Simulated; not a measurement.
# Si63B2 defect cell: relaxing cell and atoms

Aim: for Si63B2 defect cell, 2 runs in a chain (relaxing cell and atoms).

Program: an electronic-structure code. Level of theory: DFT PBEsol, scalar-relativistic, plane waves, PAW, and further levels as typed in the inputs. These are calculated values, not measurements.

### 1 The system as given

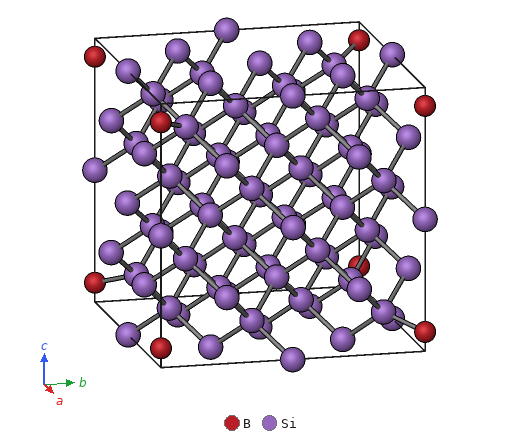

Start, viewed slightly off an axis; boron red, silicon purple. Atoms on the faces are drawn again on the opposite ones.

Coordinates:

```cif
data_structure
_symmetry_space_group_name_H-M 'P 1'
_symmetry_Int_Tables_number 1
_cell_length_a 10.8672
_cell_length_b 10.8672
_cell_length_c 10.8672
_cell_angle_alpha 90.000
_cell_angle_beta 90.000
_cell_angle_gamma 90.000
_cell_volume 1283.37
loop_
_atom_site_label
_atom_site_type_symbol
_atom_site_fract_x
_atom_site_fract_y
_atom_site_fract_z
_atom_site_occupancy
B1 B 0.00041 0.99970 0.93046 1
B2 B 0.99977 0.00010 0.07323 1
Si1 Si 0.99916 0.24946 0.25017 1
Si2 Si 0.24970 0.99890 0.24981 1
Si3 Si 0.24967 0.25056 0.99847 1
Si4 Si 0.12436 0.12606 0.12671 1
Si5 Si 0.12361 0.37559 0.37410 1
Si6 Si 0.37421 0.12420 0.37461 1
Si7 Si 0.37592 0.37566 0.12505 1
Si8 Si 0.99967 0.00000 0.49990 1
Si9 Si 0.00073 0.24942 0.74999 1
Si10 Si 0.24991 0.99995 0.75023 1
Si11 Si 0.25018 0.25123 0.49992 1
Si12 Si 0.12644 0.12472 0.62456 1
Si13 Si 0.12509 0.37533 0.87525 1
Si14 Si 0.37619 0.12605 0.87545 1
Si15 Si 0.37469 0.37491 0.62630 1
Si16 Si 0.00020 0.49879 0.99937 1
Si17 Si 0.99947 0.75106 0.24990 1
Si18 Si 0.25208 0.50060 0.25011 1
Si19 Si 0.24960 0.75089 0.99978 1
Si20 Si 0.12424 0.62552 0.12501 1
Si21 Si 0.12609 0.87493 0.37237 1
Si22 Si 0.37573 0.62327 0.37642 1
Si23 Si 0.37668 0.87461 0.12393 1
Si24 Si 0.99871 0.50080 0.49981 1
Si25 Si 0.99945 0.74978 0.75192 1
Si26 Si 0.25032 0.50069 0.75071 1
Si27 Si 0.25094 0.75098 0.49935 1
Si28 Si 0.12480 0.62430 0.62435 1
Si29 Si 0.12605 0.87454 0.87493 1
Si30 Si 0.37436 0.62445 0.87573 1
Si31 Si 0.37459 0.87456 0.62545 1
Si32 Si 0.50046 0.00073 0.00016 1
Si33 Si 0.49839 0.25058 0.25046 1
Si34 Si 0.75094 0.99922 0.25232 1
Si35 Si 0.74887 0.25067 0.00004 1
Si36 Si 0.62455 0.12575 0.12474 1
Si37 Si 0.62285 0.37393 0.37542 1
Si38 Si 0.87706 0.12364 0.37498 1
Si39 Si 0.87633 0.37556 0.12465 1
Si40 Si 0.49869 0.99836 0.49931 1
Si41 Si 0.49966 0.24793 0.74844 1
Si42 Si 0.75028 0.99962 0.74931 1
Si43 Si 0.74963 0.24925 0.50085 1
Si44 Si 0.62651 0.12691 0.62565 1
Si45 Si 0.62569 0.37635 0.87660 1
Si46 Si 0.87635 0.12612 0.87442 1
Si47 Si 0.87353 0.37581 0.62491 1
Si48 Si 0.49995 0.49918 0.99880 1
Si49 Si 0.50129 0.75043 0.24902 1
Si50 Si 0.75036 0.50028 0.25048 1
Si51 Si 0.75206 0.74997 0.99882 1
Si52 Si 0.62503 0.62441 0.12550 1
Si53 Si 0.62519 0.87532 0.37448 1
Si54 Si 0.87538 0.62453 0.37548 1
Si55 Si 0.87472 0.87397 0.12546 1
Si56 Si 0.49935 0.50133 0.50041 1
Si57 Si 0.50043 0.75009 0.74995 1
Si58 Si 0.74780 0.50112 0.74925 1
Si59 Si 0.75088 0.74941 0.49987 1
Si60 Si 0.62479 0.62404 0.62484 1
Si61 Si 0.62544 0.87462 0.87384 1
Si62 Si 0.87447 0.62523 0.87606 1
Si63 Si 0.87577 0.87526 0.62408 1
```

### 2 Relaxing cell and atoms: Si63B2 defect cell, no spin

input.yaml

```yaml
crystal:
  lattice:
    - [10.8672, 0.0, 0.0]
    - [0.0, 10.8672, 0.0]
    - [0.0, 0.0, 10.8672]
  atoms:
    - { symbol: B, position: [0.0004060176, -0.0003044668, 0.9304611762] }
    - { symbol: B, position: [-0.0002319752, 0.000100863, 0.0732318195] }
    - { symbol: Si, position: [-0.0008366759, 0.2494555758, 0.2501726325] }
    - { symbol: Si, position: [0.2496964536, -0.0010975823, 0.2498114726] }
    - { symbol: Si, position: [0.2496698055, 0.2505553147, -0.0015319388] }
    - { symbol: Si, position: [0.1243556951, 0.1260595103, 0.1267091164] }
    - { symbol: Si, position: [0.1236094122, 0.3755933888, 0.3740976444] }
    - { symbol: Si, position: [0.3742115235, 0.1241976966, 0.3746112081] }
    - { symbol: Si, position: [0.3759169242, 0.3756555702, 0.1250544245] }
    - { symbol: Si, position: [-0.0003343188, 3.0264e-06, 0.4999025228] }
    - { symbol: Si, position: [0.0007297679, 0.2494188276, 0.7499942994] }
    - { symbol: Si, position: [0.2499069976, -4.8134e-05, 0.7502293301] }
    - { symbol: Si, position: [0.2501818869, 0.251228328, 0.499920057] }
    - { symbol: Si, position: [0.1264369224, 0.124718554, 0.6245603914] }
    - { symbol: Si, position: [0.1250926993, 0.3753270746, 0.8752480974] }
    - { symbol: Si, position: [0.376188865, 0.1260484237, 0.8754549842] }
    - { symbol: Si, position: [0.3746905033, 0.3749074147, 0.6263006092] }
    - { symbol: Si, position: [0.0002035981, 0.4987938263, -0.0006345381] }
    - { symbol: Si, position: [-0.0005314278, 0.7510602591, 0.2499013877] }
    - { symbol: Si, position: [0.2520797508, 0.5006042214, 0.2501148473] }
    - { symbol: Si, position: [0.2495990652, 0.7508945996, -0.0002215024] }
    - { symbol: Si, position: [0.1242416414, 0.6255227959, 0.1250117402] }
    - { symbol: Si, position: [0.126094174, 0.8749322794, 0.3723685145] }
    - { symbol: Si, position: [0.3757263752, 0.6232721024, 0.3764159638] }
    - { symbol: Si, position: [0.3766760203, 0.8746070456, 0.123928241] }
    - { symbol: Si, position: [-0.0012855878, 0.500803017, 0.4998140108] }
    - { symbol: Si, position: [-0.000550611, 0.7497760051, 0.7519218517] }
    - { symbol: Si, position: [0.2503192352, 0.5006862181, 0.7507149105] }
    - { symbol: Si, position: [0.2509371514, 0.7509766558, 0.4993462286] }
    - { symbol: Si, position: [0.1248019841, 0.6242999482, 0.6243455874] }
    - { symbol: Si, position: [0.1260504157, 0.8745382844, 0.8749271649] }
    - { symbol: Si, position: [0.374362461, 0.6244539506, 0.8757253367] }
    - { symbol: Si, position: [0.3745901152, 0.8745563529, 0.6254541719] }
    - { symbol: Si, position: [0.5004605486, 0.0007291875, 0.0001571375] }
    - { symbol: Si, position: [0.4983862072, 0.250579999, 0.2504585627] }
    - { symbol: Si, position: [0.7509368905, -0.0007789206, 0.2523196478] }
    - { symbol: Si, position: [0.748865958, 0.2506689426, 4.2288e-05] }
    - { symbol: Si, position: [0.6245517404, 0.1257510052, 0.1247410279] }
    - { symbol: Si, position: [0.6228507603, 0.3739258701, 0.3754211371] }
    - { symbol: Si, position: [0.8770593765, 0.1236369449, 0.3749844069] }
    - { symbol: Si, position: [0.8763349653, 0.3755584422, 0.1246543536] }
    - { symbol: Si, position: [0.4986915447, -0.0016390158, 0.4993117769] }
    - { symbol: Si, position: [0.4996609895, 0.247930361, 0.7484414798] }
    - { symbol: Si, position: [0.7502794174, -0.0003763548, 0.7493054047] }
    - { symbol: Si, position: [0.7496250008, 0.2492522225, 0.5008535006] }
    - { symbol: Si, position: [0.6265090861, 0.1269081415, 0.6256531562] }
    - { symbol: Si, position: [0.62568753, 0.3763463408, 0.876599721] }
    - { symbol: Si, position: [0.8763482819, 0.1261155435, 0.8744159926] }
    - { symbol: Si, position: [0.8735279571, 0.3758071562, 0.6249136554] }
    - { symbol: Si, position: [0.4999487715, 0.4991815548, -0.0011971358] }
    - { symbol: Si, position: [0.5012902741, 0.750427986, 0.2490199567] }
    - { symbol: Si, position: [0.7503592651, 0.5002812134, 0.250480206] }
    - { symbol: Si, position: [0.7520550563, 0.7499680671, -0.0011775096] }
    - { symbol: Si, position: [0.6250336265, 0.6244052225, 0.1255047923] }
    - { symbol: Si, position: [0.6251937412, 0.875318851, 0.3744781994] }
    - { symbol: Si, position: [0.8753806673, 0.6245304623, 0.3754759822] }
    - { symbol: Si, position: [0.874723015, 0.8739708421, 0.1254587416] }
    - { symbol: Si, position: [0.4993502523, 0.5013286597, 0.5004076085] }
    - { symbol: Si, position: [0.5004303824, 0.7500932575, 0.7499453843] }
    - { symbol: Si, position: [0.7478037602, 0.5011246416, 0.749251038] }
    - { symbol: Si, position: [0.7508799524, 0.7494124424, 0.499868295] }
    - { symbol: Si, position: [0.6247937005, 0.6240443764, 0.6248419933] }
    - { symbol: Si, position: [0.6254383339, 0.8746188731, 0.8738367902] }
    - { symbol: Si, position: [0.8744725269, 0.625229882, 0.8760556556] }
    - { symbol: Si, position: [0.8757692358, 0.8752644689, 0.6240838521] }
scf:
  occupations: { method: gaussian, width: 0.1 }
output:
  forces: true
  stress: false
  eigenvalues: true
hamiltonian:
  xc: pbesol
relax:
  f_tol: 0.01
  max_steps: 80
  cell: { stress_tol: 0.05, fix: [shape] }
kpoints:
  mp_grid: { grid: [2, 2, 2], shift: [0.5, 0.5, 0.5] }
```

The run is started by

```bash
dft run input.yaml --threads 8 --pin off --max-ram 16384MiB --backend cpu --events-out ev --progress --plain --runs-dir out
```

What it wrote:

```text
Warning: RAYON_NUM_THREADS=8 ignored (pool sized by the plan → 8); use --threads N
Engine: dft, x86_64-unknown-linux-gnu
Pseudopotentials: kind: paw
Pseudopotential: B, paw, valence charge 3, recommended cutoff 420 eV (normal), B.paw
Pseudopotential: Si, paw, valence charge 4, recommended cutoff 420 eV (normal), Si.paw
Functional definition: PBEsol
  exchange = pbesol_x
  correlation = pbesol_c
Crystal: 65 atoms, lattice volume = 1283.373 Å³
Basis set: ecut = 420 eV, 25173 PW (Γ), exchange–correlation on 150×150×150 points (8 copies of the dense FFT grid, shifted against one another)
Bands: 194, of which v1, the nominal top of the filled ones, is band 129 counted from 1 (128 counted from 0)
Symmetry: 1 space group operations
Space group: P1 (ITA 1), of the structure as read, at distance tolerance 1.1e-4 Å
k-points: 4 of 8 (time reversal used)
Non-local potential: B, projectors of the file, l = 0: 2, l = 1: 2, l = 2: 1
Non-local potential: Si, projectors of the file, l = 0: 2, l = 1: 2, l = 2: 2
PAW form: soft (Blöchl's): semilocal exchange-correlation on the pseudo side does not see the compensation charge
PAW frozen core: B, regenerated for the run's functional, and the local potential with it (the file was generated under x = pbe(κ = 0.804, μ = 0.2195149727645171), c = pbe(β = 0.06672455060314922))
PAW frozen core: Si, regenerated for the run's functional, and the local potential with it (the file was generated under x = pbe(κ = 0.804, μ = 0.2195149727645171), c = pbe(β = 0.06672455060314922))
PAW one-centre angular grid: B, 110 points (default); XC on 64 Gauss nodes
PAW one-centre angular grid: Si, 110 points (default); XC on 64 Gauss nodes
Initial density: superposition of atomic densities (neutral atoms: chi_scale 0, normalization atom), corrected by the library's trained network
Initial wavefunctions: pseudopotential atomic-orbital guess
Functional: x = pbesol(κ = 0.804, μ = 0.12345679012345678), c = pbesol(β = 0.046)
SCF iter   1: F=—  HF=-39456.248599 eV  |F-HF|=—  |Δ(HF+E_count)|=         —  Δρ=3.10e-3  dr2=1.81e-1  ethr=1.77e-3  ⟨swp⟩=9.2  Hψ=4289  notcnv=0  defer=1
preconditioner: auto → Resta (q_TF=auto, 2.088 Å⁻¹)  ε∞=5.6  [insulator: Δε(μ)=0.994 eV  Ē_g=7.791 eV  σ=0.100 eV  W_gap=1.00  n_scr=202 (ndim 8)  ℏωp=16.6 eV  f_vac=0.000  D(μ)=0.00/eV (n_scr^D=0)  ε∞_Penn≈5.6]
SCF iter   2: F=—  HF=-39456.225975 eV  |F-HF|=—  |Δ(HF+E_count)|=   2.26e-2  Δρ=1.71e-3  dr2=4.62e-2  ethr=7.02e-5  ⟨swp⟩=2.0  Hψ=900  notcnv=0  defer=1
SCF iter   3: F=—  HF=-39456.219278 eV  |F-HF|=—  |Δ(HF+E_count)|=   6.70e-3  Δρ=3.29e-4  dr2=3.96e-3  ethr=1.79e-5  ⟨swp⟩=3.0  Hψ=1094  notcnv=0  defer=1
SCF iter   4: F=—  HF=-39456.219230 eV  |F-HF|=—  |Δ(HF+E_count)|=   4.81e-5  Δρ=1.09e-4  dr2=2.03e-4  ethr=1.54e-6  ⟨swp⟩=2.0  Hψ=928  notcnv=0  defer=1
SCF iter   5: F=—  HF=-39456.219346 eV  |F-HF|=—  |Δ(HF+E_count)|=   1.16e-4  Δρ=2.75e-5  dr2=2.38e-5  ethr=7.86e-8  ⟨swp⟩=3.0  Hψ=1056  notcnv=0  defer=1
SCF iter   6: F=—  HF=-39456.218419 eV  |F-HF|=—  |Δ(HF+E_count)|=   9.27e-4  Δρ=6.69e-6  dr2=6.76e-7  ethr=9.23e-9  ⟨swp⟩=2.0  Hψ=824  notcnv=0  defer=1
SCF iter   7: F=-39456.218420 eV  HF=-39456.218420 eV  |F-HF|=3.01e-8  |Δ(HF+E_count)|=   2.67e-7  Δρ=1.35e-6  dr2=6.65e-8  ethr=3.88e-11  ⟨swp⟩=15.5  Hψ=4695  notcnv=0
SCF 1 converged in 7 iterations: F = -39456.218420 eV  dr2 = 6.65e-8
relax step   1: F+E_penalty+E_count = -39456.21841952 eV  Δ(F+E_penalty+E_count) = +0.000e0 eV  max|allowed force component| = 6.506e-1 eV/Å  Δτ_max = 0.0000 Å  P = +0.044 GPa  Ω = 1283.373 Å³  fix = [alpha, beta, gamma, b/a, c/a]  reactions: b/a -0.381, c/a +0.759 GPa; alpha +0.107, beta +0.003, gamma +0.042 GPa/rad  (7 SCF iters, dr2 threshold 1.00e-7 eV, accepted)
[... 11 lines left out ...]
[... 120 lines left out ...]
    - { symbol: Si, position: [0.12651236830635412, 0.12644650839903196, 0.6219547327473044] }
    - { symbol: Si, position: [0.12445202914675856, 0.37357650422668426, 0.8757955408486319] }
    - { symbol: Si, position: [0.3736678212745593, 0.1243674343797342, 0.8758031697041637] }
    - { symbol: Si, position: [0.37555995423327876, 0.37549262096771346, 0.6259751954911799] }
    - { symbol: Si, position: [0.00010908979267832154, 0.5000027998694646, 4.0038906345017895e-5] }
    - { symbol: Si, position: [0.001580184988724066, 0.7472388328352075, 0.2551311044228886] }
    - { symbol: Si, position: [0.2503286296759583, 0.5008390779261869, 0.24815835214139784] }
    - { symbol: Si, position: [0.24409266620954584, 0.756017340067693, -0.0021755855783372616] }
    - { symbol: Si, position: [0.12446336223431151, 0.626451949803753, 0.12424545883475148] }
    - { symbol: Si, position: [0.12648657406035346, 0.8736117019239179, 0.37809003311009776] }
    - { symbol: Si, position: [0.37558203138285107, 0.6245310675099732, 0.374079681166762] }
    - { symbol: Si, position: [0.37364777498210866, 0.8756581793182872, 0.12423917445990344] }
    - { symbol: Si, position: [9.388734787444505e-5, 0.500020755396815, 0.5000730629920572] }
    - { symbol: Si, position: [-0.0014068868480539998, 0.7472568044304421, 0.7449265390586612] }
    - { symbol: Si, position: [0.2503406980448389, 0.49919641487308236, 0.751910990133026] }
    - { symbol: Si, position: [0.25175499483898556, 0.7483557156170403, 0.5014666390381847] }
    - { symbol: Si, position: [0.12617281256937016, 0.6224644895039442, 0.6247432091403485] }
    - { symbol: Si, position: [0.12103581778321446, 0.879061476458532, 0.8629725063988577] }
    - { symbol: Si, position: [0.3728939684372893, 0.6272185711352455, 0.8766400609793763] }
    - { symbol: Si, position: [0.37764147655532343, 0.8739506314706693, 0.6247330446860427] }
    - { symbol: Si, position: [0.5000949908633727, 1.3582626392227782e-5, 3.482881313993112e-5] }
    - { symbol: Si, position: [0.5008957739250015, 0.25025270981168185, 0.24814947701701776] }
    - { symbol: Si, position: [0.7472938477536277, 0.0015260745911842074, 0.2551371681775722] }
    - { symbol: Si, position: [0.7560780575415187, 0.2440225889020276, -0.002154915966154995] }
    - { symbol: Si, position: [0.626511349705678, 0.1243894365413921, 0.12424522129081822] }
    - { symbol: Si, position: [0.624606132474808, 0.3755050250914594, 0.3740497919630798] }
    - { symbol: Si, position: [0.8736828349281939, 0.12642578488915876, 0.37810068720011963] }
    - { symbol: Si, position: [0.8757266617860532, 0.37358421698092764, 0.12424294340249473] }
    - { symbol: Si, position: [0.500087854546209, 1.570150167241818e-5, 0.5000628975170158] }
    - { symbol: Si, position: [0.4992625143829978, 0.25026143330027206, 0.7519019974802853] }
    - { symbol: Si, position: [0.7473378839121071, -0.0014660649516011956, 0.74493219108675] }
    - { symbol: Si, position: [0.7484170708524019, 0.2517000510873396, 0.5014613625924252] }
    - { symbol: Si, position: [0.62253586635736, 0.1261024176605175, 0.6247275352407712] }
    - { symbol: Si, position: [0.6273019755616212, 0.37281226251633715, 0.8766359561146312] }
    - { symbol: Si, position: [0.8791307315621129, 0.12097552313146444, 0.862997497869582] }
    - { symbol: Si, position: [0.8740098149365041, 0.3775803422768694, 0.6247443028174049] }
    - { symbol: Si, position: [0.5000908962874092, 0.500007669226344, 4.438459891388085e-5] }
    - { symbol: Si, position: [0.4992509196525966, 0.7497875314837239, 0.24814169231049907] }
    - { symbol: Si, position: [0.7498607808593462, 0.499203018510169, 0.24814086924442658] }
    - { symbol: Si, position: [0.7561171516267697, 0.756059059098196, 0.002206326006349939] }
    - { symbol: Si, position: [0.6273121108237089, 0.6272468131529936, 0.12343165622554914] }
    - { symbol: Si, position: [0.6224928881948574, 0.873964937082731, 0.37532955268647333] }
    - { symbol: Si, position: [0.8740318595970598, 0.6224294297829045, 0.3753446419086526] }
    - { symbol: Si, position: [0.8791308578748065, 0.8790849820557888, 0.13711939125661324] }
    - { symbol: Si, position: [0.5001071730262993, 0.5000171224073269, 0.5000431224376888] }
    - { symbol: Si, position: [0.500907983671509, 0.7497770537456687, 0.7518994004150767] }
    - { symbol: Si, position: [0.7498465759675782, 0.5008542539212671, 0.7519150012562601] }
    - { symbol: Si, position: [0.7484236343629539, 0.7483647269352843, 0.49853624592586115] }
    - { symbol: Si, position: [0.6246326975465972, 0.6245627582548762, 0.6259723198322322] }
    - { symbol: Si, position: [0.6265186699129831, 0.8756647569877797, 0.8757913982264454] }
    - { symbol: Si, position: [0.8757497886138367, 0.6264456093832147, 0.8758248133686349] }
    - { symbol: Si, position: [0.873667757144832, 0.8735995147035764, 0.6219478148716894] }
```

Run time: 2.6 min. Hardware: 8 threads of AMD EPYC 7R43 (Zen 3), shared host; peak memory 4.5 GiB.

The steps of the relaxation:

| step | energy from step 1 (eV/cell) | largest force component (eV/Å) | pressure (GPa) | volume (Å³) |
| --- | --- | --- | --- | --- |
| 1 | 0.0000 | 0.6506 | 0.04 | 1283.37 |
| 2 | -0.3536 | 0.2382 | 0.00 | 1284.76 |
| 3 | -0.3875 | 0.0571 | -0.02 | 1285.35 |
| 4 | -0.3895 | 0.0048 | 0.00 | 1285.17 |
| 5 | -0.3895 | 0.0048 | 0.00 | 1285.17 |

Step 1 is the start. Step 5 repeats the geometry before it on a plane-wave basis chosen anew for that cell, so its energy need not be comparable with the rows above.

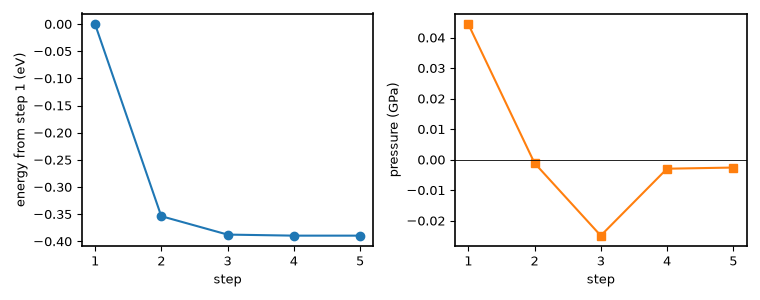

Energy and pressure along the relaxation.

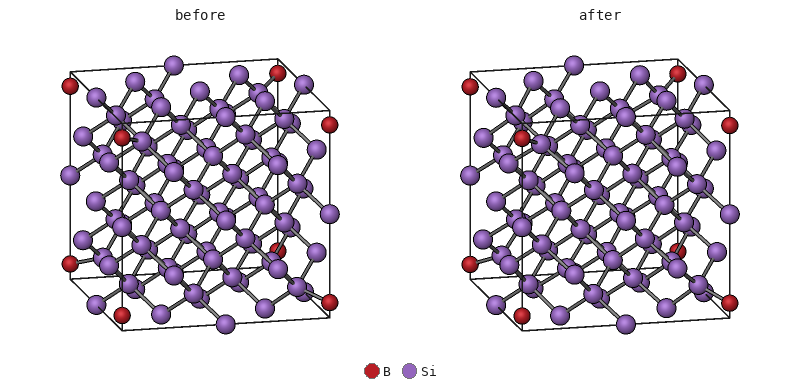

Before and after, at one scale.

|  | before | after | change |
| --- | --- | --- | --- |
| a (Å) | 10.867 | 10.872 | 0.0 % |
| b (Å) | 10.867 | 10.872 | 0.0 % |
| c (Å) | 10.867 | 10.872 | 0.0 % |
| volume (Å³/atom) | 19.74 | 19.77 | +0.1 % |
| shortest distance (Å) | 1.552 | 1.559 | +0.5 % |
| space group (0.01 Å) | P1 | P-42m | changed |

[end of part 1 of 2]
